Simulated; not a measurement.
Ligand exchange: C2H3N + SiH(NH2)2(SiH3) → C2H4Si + SiH(NH2)3

Species: C2H3N `C#CN`, singlet; SiH(NH2)2(SiH3), singlet; C2H4Si (ethynylsilane) `C#C[SiH3]`, singlet; SiH(NH2)3, singlet. The partners trade NH2 for SiH3: C–NH2 and Si–SiH3 bonds give way to C–SiH3 and Si–NH2.

Shapes, held fixed at every level: PBE0-D4/def2-TZVP. Flexible molecules stand in one conformer, not always the lowest. Programs: an electronic-structure code. The zero-point and thermal change to 298 K, harmonic and unscaled (PBE0-D4/def2-TZVP), is +1.3 kJ/mol.

```
                level                   kind  ΔH(298 K) (kJ/mol)  less CCSD(T)/CBS estimate core time (sum over the molecules)
     SPW92/def2-TZVPP                    LDA              -128.4                      +48.0                               17 s
   PBE0-D4/def2-TZVPP          global hybrid              -142.2                      +34.2                               34 s
r2SCAN0-D4/def2-TZVPP          global hybrid              -159.7                      +16.7                               48 s
    B2PLYP/def2-TZVPP          double hybrid              -170.7                       +5.7                               49 s
     CCSD(T)/def2-SVP  coupled cluster or CI              -149.0                      +27.4                               29 s
        CCSD/def2-SVP  coupled cluster or CI              -150.4                      +26.0                                  –
      CCSD/def2-TZVPP  coupled cluster or CI              -176.0                       +0.4                                  –
 CCSD(T)/CBS estimate  coupled cluster or CI              -176.4                        0.0                             23 min
```

The highest level, CCSD(T)/CBS estimate, gives ΔH(298 K) = -176.4 kJ/mol; the levels span -176.4 to -128.4. The column of differences is taken from that level and isn't an error. No measured value is set beside it here. The CBS estimate extrapolates MP2 from def2-TZVPP and def2-QZVPP and adds CCSD(T) − MP2 in the triple-zeta set, cores frozen. Core time is wall time times threads, on shared x86 and Arm servers, and rough.

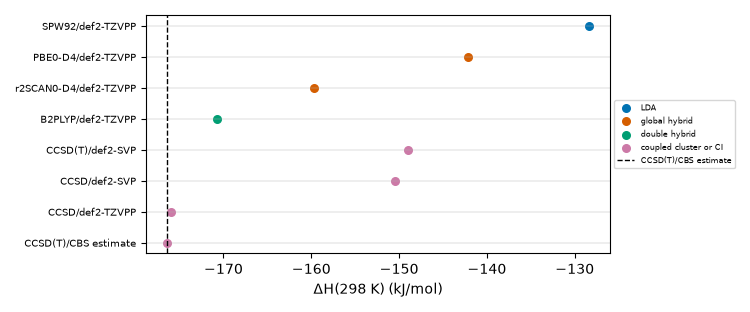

The values of the table, level by level.

Run times: 28 of the runs behind this (inputs of 6 to 12 atoms) needed 0.3 s to 2.3 min of wall time each (median 3.1 s), on 2 to 4 threads of Arm Neoverse V1 (where recorded). Of these: PBE0-D4/def2-TZVPP single point (4 runs), 0.6 to 5.5 s each; CCSD(T)/def2-SVP single point (4 runs), 0.4 to 4.1 s each; r2SCAN0-D4/def2-TZVPP single point (4 runs), 0.9 to 7 s each; CCSD(T)/def2-TZVPP single point (4 runs), 3.3 s to 2.3 min each; PBE0-D4/def2-TZVP vibrational analysis (4 runs), 15 s to 2.1 min each. Each time covers all that its run computed. Some hosts were shared with other jobs. The program was a development build.
